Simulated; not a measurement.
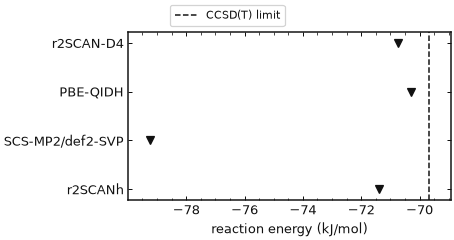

Electronic reaction energy of ZrHSF₃ ([F][Zr]([F])([F])[SH]) + HCl (Cl) → ZrClF₃ ([F][Zr]([F])([F])[Cl]) + H₂S (S) (SMILES in brackets) at several levels (functionals in def2-TZVPP unless a basis is named), isolated molecules at PBE0-D4 triple-zeta geometries, minima by their frequencies, no zero-point or thermal terms. The line is frozen-core CCSD(T) at the basis limit (MP2 extrapolated from triple and quadruple zeta, plus CCSD(T) less MP2 in a smaller set). PBE-QIDH holds a correlation term that converges slowly with the basis, so part of the distance to the limit is basis error. No dispersion term is added to PBE-QIDH and r2SCANh. The distance of SCS-MP2/def2-SVP to the limit includes basis error. Core potentials past Kr.

Q: What range do the values span, the line included?

A: From −79.2 kJ/mol (SCS-MP2/def2-SVP) to −69.7 kJ/mol (CCSD(T) limit).

Q: Which level comes closest to the line (CCSD(T) limit), and which misses most?

A: Closest PBE-QIDH (−70.3 kJ/mol), against −69.7 kJ/mol; farthest SCS-MP2/def2-SVP (−79.2 kJ/mol).

Note: outer-core shells are correlated without core-valence functions, which makes the correlated values less sure.
